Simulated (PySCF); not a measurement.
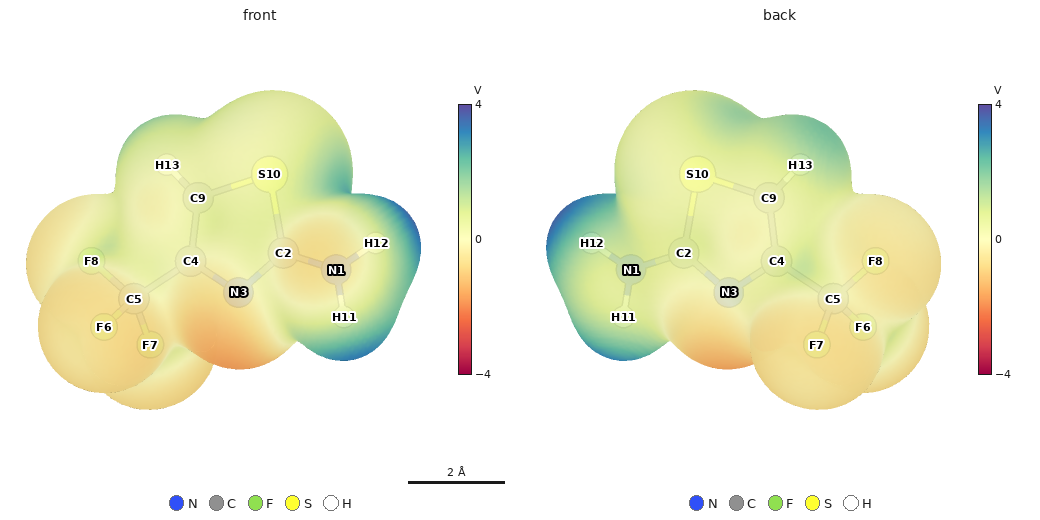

Figure 1: C₄H₃F₃N₂S (SMILES Nc1nc(C(F)(F)F)cs1). The electrostatic potential painted on the density surface at 0.004 e/bohr³, seen from the front and from behind; the colour scale runs from red (negative) to blue (positive).

Geometry: PBE0-D3(BJ)/def2-TZVP.

Computed with PBE0/pcSseg-2, SCF density, gas phase, non-relativistic in PySCF 2.14.0.

```xyz
13

N     2.7719   -0.1255    0.0825
C     1.4558    0.1712   -0.1055
N     0.4822   -0.5684    0.3259
C    -0.7148    0.0216    0.0468
C    -1.9698   -0.6773    0.4645
F    -2.0145   -0.8676    1.7868
F    -2.0845   -1.8790   -0.1106
F    -3.0509    0.0359    0.1236
C    -0.6823    1.2078   -0.6038
S     0.9542    1.6449   -0.8860
H     2.9423   -1.0794    0.3590
H     3.4367    0.2543   -0.5687
H    -1.5031    1.8282   -0.9229
```

Describe the electrostatic potential map.

Answer. The most negative region (about −1.7 V, or −39 kcal/mol for a unit charge) lies over N3, the most positive (about +3.4 V, or +78 kcal/mol for a unit charge) over H12. N3 is a likely acceptor of a hydrogen bond.

Time and hardware: the PBE0/pcSseg-2 NMR shielding run behind this (13 atoms in its input) needed 62 s of wall time on 2 threads of AMD EPYC 7B13, with a peak memory of 2.7 GiB. The host was shared with other jobs, which can slow a run.
